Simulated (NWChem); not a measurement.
# One shape, several levels: CH2ClFO2 (SMILES OC(O)(F)Cl)

Wanted: a comparison of 5 runs (HF/STO-3G, HF/3-21G, PBE/def2-SVP, B3LYP/6-31G*) of CH2ClFO2. 

The results are computed with NWChem 7.3.0.

## Step 1: The structure to begin with

CH2ClFO2 has 7 atoms, charge 0, and is taken as a singlet. As SMILES, `OC(O)(F)Cl`. The coordinates come from a PBE0-D4/def2-TZVP relaxation. This is one conformer, not always the lowest.

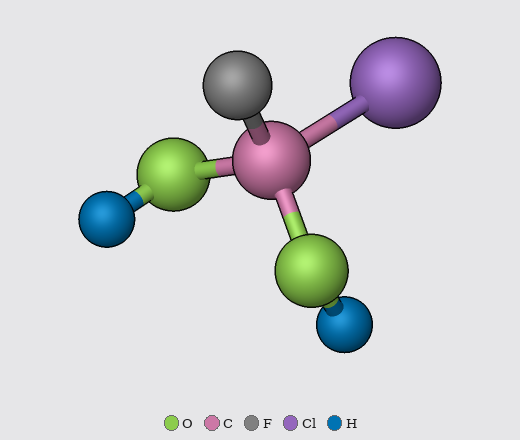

Viewed from a chosen angle; oxygen green, carbon pink, fluorine grey, chlorine purple, hydrogen blue.

## Step 2: Energy and forces at HF/STO-3G (run 1)

Input file test.nw:

```
start test
title "CH2ClFO2 hf"
memory total 2200 mb

geometry units angstrom noautosym nocenter noautoz
O    -1.014300    0.070500    0.637700
C    -0.053000   -0.102500   -0.311200
O     1.217700   -0.108700    0.177100
F    -0.343500   -1.273800   -0.902000
Cl   -0.100800    1.181500   -1.554500
H    -0.894100    0.941300    1.031900
H     1.249300   -0.776200    0.875200
end

basis spherical bse
O library STO-3G
C library STO-3G
F library STO-3G
Cl library STO-3G
H library STO-3G
end

scf
thresh 1e-08
maxiter 80
print medium
end

task scf gradient
```

The run is started by

```
nwchem test.nw > test.out
```

Standard output:

```text
[...]
  functions       =    31
[...]
  wavefunction    = RHF
[...]
         Total SCF energy =   -738.857009147472
      One-electron energy =  -1525.247376920545
      Two-electron energy =    535.111614722666
 Nuclear repulsion energy =    251.278753050406
        Time for solution =      2.1s
[...]
                         RHF ENERGY GRADIENTS
    atom               coordinates                        gradient
                 x          y          z           x          y          z
   1 O      -1.916749   0.133226   1.205078    0.046428   0.019112  -0.028867
   2 C      -0.100155  -0.193697  -0.588083    0.011134   0.016727   0.015772
   3 O       2.301119  -0.205413   0.334670   -0.061076  -0.026473  -0.000703
   4 F      -0.649121  -2.407133  -1.704533    0.007497   0.030129   0.014816
   5 Cl     -0.190484   2.232711  -2.937579   -0.000542  -0.033048   0.029213
   6 H      -1.689604   1.778799   1.950008   -0.006092  -0.027232  -0.011035
   7 H       2.360835  -1.466805   1.653888    0.002651   0.020785  -0.019195
[...]
```

Wall time 3.6 s (1 thread of Intel Xeon 6975P-C (Granite Rapids), shared host); peak memory 0.099 GiB.

## Step 3: Energy and forces at HF/3-21G (run 2)

Input file run.py:

```python
from ase import Atoms
from ase.calculators.nwchem import NWChem

mol = Atoms(['O', 'C', 'O', 'F', 'Cl', 'H', 'H'], positions=[
    [-1.014300, 0.070500, 0.637700],
    [-0.053000, -0.102500, -0.311200],
    [1.217700, -0.108700, 0.177100],
    [-0.343500, -1.273800, -0.902000],
    [-0.100800, 1.181500, -1.554500],
    [-0.894100, 0.941300, 1.031900],
    [1.249300, -0.776200, 0.875200],
])

calc = NWChem(
    label='run',
    theory='scf',
    memory='2200 mb',
    basis='3-21G',
    basispar='spherical bse',
    scf={'nopen': '0', 'rhf': None, 'thresh': '1e-08', 'maxiter': '80'},
)
mol.calc = calc

forces = mol.get_forces()
e = mol.get_potential_energy()
print(f"E = {e:.6f} eV")
print("forces (eV/A):")
for s, f in zip(mol.symbols, forces):
    print(f"{s:2s} {f[0]:10.5f} {f[1]:10.5f} {f[2]:10.5f}")
print("dipole (e A):", mol.get_dipole_moment().round(4))
```

The run is started by

```
export ASE_NWCHEM_COMMAND="nwchem PREFIX.nwi > PREFIX.nwo"
python run.py
```

Standard output:

```text
E = -20242.285603 eV
forces (eV/A):
O     0.16779    0.48157    0.24575
C    -0.20857   -1.07966    0.03404
O     0.01147   -0.00977    0.38063
F    -0.04515   -0.52924   -0.34437
Cl   -0.09338    1.16533   -1.06840
H    -0.38685    0.18733    0.43493
H     0.55474   -0.21556    0.31743
dipole (e A): [0.1009 0.094  0.6461]
```

The calculator wrote run.nwi:

```
title "run"

permanent_dir run

scratch_dir run

start run

geometry units angstrom nocenter noautosym noautoz
  O  -1.0143000000000000e+00 7.0499999999999993e-02 6.3770000000000004e-01
  C  -5.2999999999999999e-02 -1.0249999999999999e-01 -3.1119999999999998e-01
  O  1.2177000000000000e+00 -1.0870000000000000e-01 1.7710000000000001e-01
  F  -3.4350000000000003e-01 -1.2738000000000000e+00 -9.0200000000000002e-01
  Cl -1.0080000000000000e-01 1.1815000000000000e+00 -1.5545000000000000e+00
  H  -8.9410000000000001e-01 9.4130000000000003e-01 1.0319000000000000e+00
  H  1.2493000000000001e+00 -7.7620000000000000e-01 8.7519999999999998e-01
end

memory 2200 mb

basis spherical bse noprint
   * library 3-21G
end

scf
  nopen 0
  rhf
  thresh 1e-08
  maxiter 80
end

task scf gradient
```

run.nwo:

```text
Northwest Computational Chemistry Package (NWChem) 7.3.0
             --------------------------------------------------------

           Job information
           ---------------

    nwchem branch   = 7.3.0
    use scalapack   = T
    input           = run.nwi
    prefix          = run.
    data base       = run/run.db
    status          = startup
    nproc           =        1

           Memory information
           ------------------

    heap     =     72089600 doubles =      550.0 Mbytes
    stack    =     72089597 doubles =      550.0 Mbytes
    global   =    144179200 doubles =     1100.0 Mbytes (distinct from heap & stack)
    total    =    288358397 doubles =     2200.0 Mbytes
    verify   = yes
    hardfail = no

[... 128 lines left out ...]
 Total energy =    -744.974364
[... 1 line left out ...]
 2-e energy   =     532.787225
[... 8 lines left out ...]
 Convergence threshold     :          1.000E-08
[... 13 lines left out ...]
       Final RHF  results
[... 3 lines left out ...]
      One-electron energy =  -1528.759121763032
[... 1 line left out ...]
 Nuclear repulsion energy =    251.278753050406
[... 43 lines left out ...]
                       ROHF Final Molecular Orbital Analysis
[... 255 lines left out ...]
                 ----------------------------------------
                 |  Time  |  1-e(secs)   |  2-e(secs)   |
                 ----------------------------------------
                 |  CPU   |       0.00   |       0.74   |
                 ----------------------------------------
                 |  WALL  |       0.00   |       0.74   |
                 ----------------------------------------

 Task  times  cpu:        2.7s     wall:        2.7s
 Total times  cpu:        2.7s     wall:        2.7s
```

Wall time 3.9 s (1 thread of Intel Xeon 6975P-C (Granite Rapids), shared host); peak memory 0.099 GiB.

Runs 3 to 4 aren't shown in full; the table further down has their settings and results.

## Step 4: Energy and gradient at B3LYP/6-31G(d) (Cartesian functions) (run 5)

Input file run.py:

```python
from ase import Atoms
from ase.calculators.nwchem import NWChem

molecule = Atoms(['O', 'C', 'O', 'F', 'Cl', 'H', 'H'], positions=[
    [-1.014300, 0.070500, 0.637700],
    [-0.053000, -0.102500, -0.311200],
    [1.217700, -0.108700, 0.177100],
    [-0.343500, -1.273800, -0.902000],
    [-0.100800, 1.181500, -1.554500],
    [-0.894100, 0.941300, 1.031900],
    [1.249300, -0.776200, 0.875200],
])

calc = NWChem(
    label='sp',
    theory='dft',
    memory='2200 mb',
    basis='6-31G*',
    dft={'xc': 'b3lyp', 'mult': '1', 'grid': 'xfine', 'convergence': 'energy 1e-08', 'iterations': '100', 'mulliken': None},
)
molecule.calc = calc

forces = molecule.get_forces()
e = molecule.get_potential_energy()
print(f"E = {e:.6f} eV")
print("forces (eV/A):")
for s, f in zip(molecule.symbols, forces):
    print(f"{s:2s} {f[0]:10.5f} {f[1]:10.5f} {f[2]:10.5f}")
print("dipole (e A):", molecule.get_dipole_moment().round(4))
```

The run is started by

```
export ASE_NWCHEM_COMMAND="nwchem PREFIX.nwi > PREFIX.nwo"
python run.py
```

Standard output:

```text
E = -20402.537424 eV
forces (eV/A):
O    -0.37060   -0.25973    0.20173
C    -0.04278   -0.18656    0.05487
O     0.49972    0.34792   -0.05142
F    -0.12388   -0.45277   -0.20872
Cl   -0.00077    0.49417   -0.46583
H     0.04751    0.34576    0.19386
H    -0.00920   -0.28879    0.27557
dipole (e A): [0.0787 0.0483 0.5486]
```

The calculator wrote sp.nwi:

```
title "sp"

permanent_dir sp

scratch_dir sp

start sp

geometry units angstrom nocenter noautosym noautoz
  O  -1.0143000000000000e+00 7.0499999999999993e-02 6.3770000000000004e-01
  C  -5.2999999999999999e-02 -1.0249999999999999e-01 -3.1119999999999998e-01
  O  1.2177000000000000e+00 -1.0870000000000000e-01 1.7710000000000001e-01
  F  -3.4350000000000003e-01 -1.2738000000000000e+00 -9.0200000000000002e-01
  Cl -1.0080000000000000e-01 1.1815000000000000e+00 -1.5545000000000000e+00
  H  -8.9410000000000001e-01 9.4130000000000003e-01 1.0319000000000000e+00
  H  1.2493000000000001e+00 -7.7620000000000000e-01 8.7519999999999998e-01
end

memory 2200 mb

basis noprint
   * library 6-31G*
end

dft
  xc b3lyp
  mult 1
  grid xfine
  convergence energy 1e-08
  iterations 100
  mulliken
end

task dft gradient
```

sp.nwo:

```text
Northwest Computational Chemistry Package (NWChem) 7.3.0
             --------------------------------------------------------

           Job information
           ---------------

    nwchem branch   = 7.3.0
    use scalapack   = T
    input           = sp.nwi
    prefix          = sp.
    data base       = sp/sp.db
    status          = startup
    nproc           =        1

           Memory information
           ------------------

    heap     =     72089600 doubles =      550.0 Mbytes
    stack    =     72089597 doubles =      550.0 Mbytes
    global   =    144179200 doubles =     1100.0 Mbytes (distinct from heap & stack)
    total    =    288358397 doubles =     2200.0 Mbytes
    verify   = yes
    hardfail = no

[... 110 lines left out ...]
  convergence criterion.
[... 42 lines left out ...]
          Spatial weights used:  Erf1
[... 31 lines left out ...]
 Total energy =    -748.661158
[... 53 lines left out ...]
         Total DFT energy =     -749.779427088664
[... 3 lines left out ...]
 Nuclear repulsion energy =      251.278753050406
[... 652 lines left out ...]
          Convergence on gradient requested:  5.00D-04
[... 29 lines left out ...]
          total energy or number of iterations.
[... 38 lines left out ...]
                 ----------------------------------------
                 |  Time  |  1-e(secs)   |  2-e(secs)   |
                 ----------------------------------------
                 |  CPU   |       0.01   |       5.49   |
                 ----------------------------------------
                 |  WALL  |       0.01   |       5.49   |
                 ----------------------------------------

 Task  times  cpu:       37.1s     wall:       37.1s
 Total times  cpu:       37.1s     wall:       37.1s
```

It took 38 s on 1 thread of Intel Xeon 6975P-C (Granite Rapids), shared host; peak memory 0.14 GiB.

## Step 5: The series

```tsv
run	level	iteration cap	module	energy (Eh)	dipole moment (D)	HOMO energy (eV)	LUMO energy (eV)	wall time
1	HF/STO-3G	80	scf	-738.857009	2.82	-10.90	9.13	3.6 s
2	HF/3-21G	80	scf	-743.890281	3.17	-12.88	5.00	3.9 s
3	PBE/def2-SVP	100	dft	-748.958323	–	–	–	33 s
4	B3LYP/6-31G* (spherical functions)	100	dft	-749.771725	2.68	-8.48	0.43	32 s
5	B3LYP/6-31G* (Cartesian functions)	100	dft	-749.779427	2.67	-8.49	0.42	38 s
```

## Step 6: Outcome

| quantity | value |
| --- | --- |
| run 5: total energy | -749.77943 Eh |
| run 5: dipole moment | 2.67 D |
| run 5: HOMO energy | -8.49 eV |
| run 5: LUMO energy | 0.42 eV |
| run 5: HOMO–LUMO gap | 8.90 eV |
| run 5: largest force on an atom | 0.679 eV/Å |

**Reading.** Over runs 1, 2, 4, 5 the dipole moment (its size) runs from 2.67 D (B3LYP/6-31G*) to 3.17 D (HF/3-21G). The two ends differ in method and basis. Over runs 1, 2, 4, 5 the HOMO–LUMO gap runs from 8.90 eV (B3LYP/6-31G*) to 20.03 eV (HF/STO-3G). Totals of different functionals can't be ranked against each other. In run 1 the basis is minimal, so the values are rough. All runs together took 1.9 min, the longest 38 s.
